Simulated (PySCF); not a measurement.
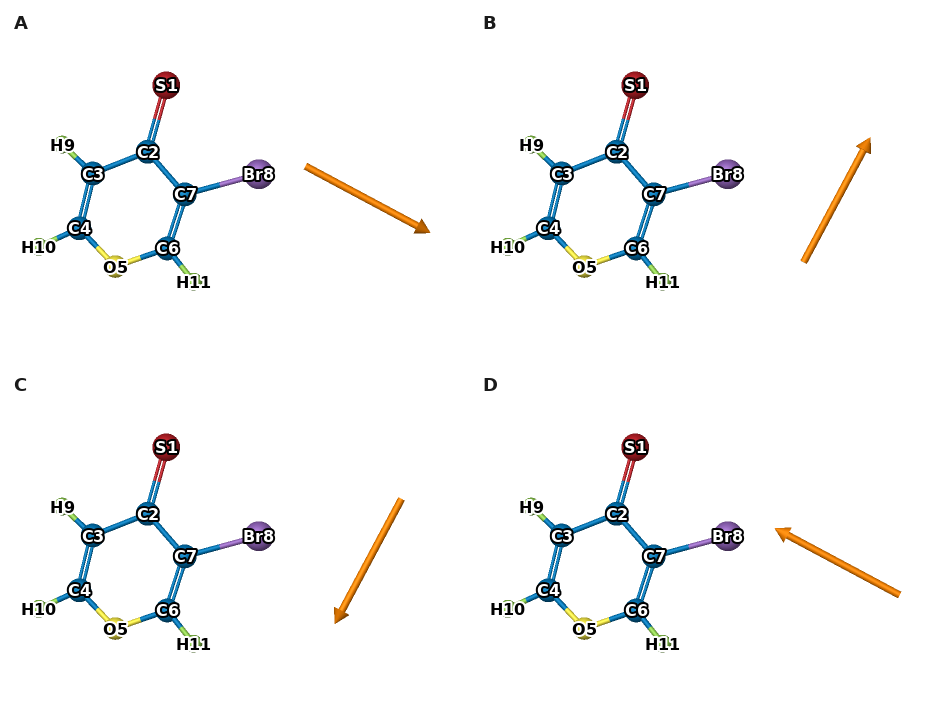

The same molecule four times, each with an arrow. The computed structure is the end point of a GFN2-xTB optimisation. No frequency run is at hand to confirm it as a minimum. Properties computed with B3LYP/def2-SVPD, gas phase (PySCF 2.14.0).

> Which arrow points along the dipole moment, from the negative to the positive end?

C. The dipole moment is 4.51 D; it points from the side of S1 to the side of H10 (the outermost atoms at the two ends).

The geometry is semi-empirical. Around Br such bond lengths and angles can be off by a tenth of an ångström or more and by several degrees, and values that hang on the shape move with them.

The TDDFT B3LYP/def2-SVPD run behind this (11 atoms in its input) took 33 s on one thread (processor not recorded).
